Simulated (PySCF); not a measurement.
# Atomic calculation, with input and output: Sc⁺

System: Sc⁺, configuration 1s2 2s2 2p6 3s2 3p6 3d2, multiplicity 3.
Method: unrestricted LDA, x2c-QZVPPall plus 1 even-tempered diffuse shell per l, spin-free X2C-1e, Gaussian nucleus (PySCF).

### Results in brief

- outcome: converged
- total energy: −761.963977 hartree
- ⟨S²⟩: 2.000
- ⟨L²⟩: 12.00
- SCF iterations: 6
- hardware: 1 CPU thread, shared host
- CPU time: 1.2 s (integrals apart)

### Remarks

The driver held the occupations shell by shell, and empty s levels lie below the filled 3d. The script shown fixes the counts by irreducible representation only, so by itself it can fall to another configuration. This is not the ground configuration of the species.

### Input
```python
from pyscf import gto, scf, dft, mp, cc
import basis_set_exchange as bse
mol = gto.M(atom="Sc 0 0 0", charge=1, spin=2, symmetry="D2h",
            basis=gto.basis.parse(bse.get_basis("x2c-QZVPPall", elements=["Sc"], fmt="nwchem", augment_diffuse=1)),
            nucmod="G")
mf = dft.UKS(mol, xc="LDA,VWN").sfx2c1e()
mf.irrep_nelec = {'Ag': (4, 3), 'B1g': (1, 0), 'B1u': (2, 2), 'B2u': (2, 2), 'B3u': (2, 2)}
mf.kernel()
```

The script is an equivalent of what the driver set up; the driver started from orbitals of its own, so the log can be shorter than this script's would be, and it computed the properties (radii, ⟨L²⟩, response) afterwards. It held the occupations shell by shell, which the script's counts by irreducible representation don't always enforce.

### The program's output (extracts)
```
damping factor = 0
level_shift factor = 0
DIIS = <class 'pyscf.scf.diis.CDIIS'>
diis_start_cycle = 1
diis_space = 10
diis_damp = 0
SCF conv_tol = 1e-09
SCF conv_tol_grad = None
number electrons alpha = 11  beta = 9
XC functionals = LDA,VWN
    P. A. M. Dirac.,  Math. Proc. Cambridge Philos. Soc. 26, 376 (1930)
    F. Bloch.,  Z. Phys. 57, 545 (1929)
    S. H. Vosko, L. Wilk, and M. Nusair.,  Can. J. Phys. 58, 1200 (1980)
cycle= 1 E= -761.963904567344  delta_E= -0.017  |g|= 0.0327  |ddm|= 0.171
cycle= 2 E= -761.963887931472  delta_E= 1.66e-05  |g|= 0.0166  |ddm|= 0.0228
cycle= 3 E= -761.963945889546  delta_E= -5.8e-05  |g|= 0.00947  |ddm|= 0.0246
cycle= 4 E= -761.963977130024  delta_E= -3.12e-05  |g|= 0.00016  |ddm|= 0.00938
cycle= 5 E= -761.963977140334  delta_E= -1.03e-08  |g|= 1.51e-05  |ddm|= 0.000185
cycle= 6 E= -761.963977140437  delta_E= -1.03e-10  |g|= 1.64e-06  |ddm|= 1.65e-05
converged SCF energy = -761.963977140437  <S^2> = 2.0001205  2S+1 = 3.0000804
```

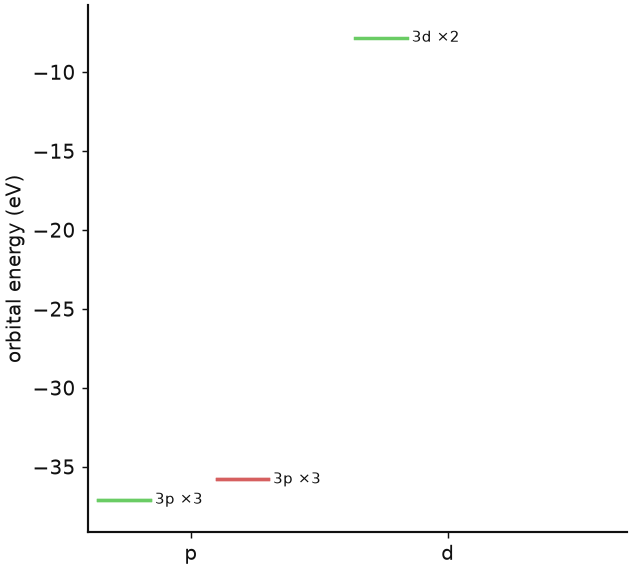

Fig. 1: Orbital energies of the mean field, from the top down to −37.1 eV, by angular momentum, α spin at the left of each column and β at the right; ×n counts the orbitals under one label. Empty levels that the record names by l alone aren't drawn. The highest filled orbital is 3d α at −7.82 eV, the lowest empty one s α at −8.76 eV.
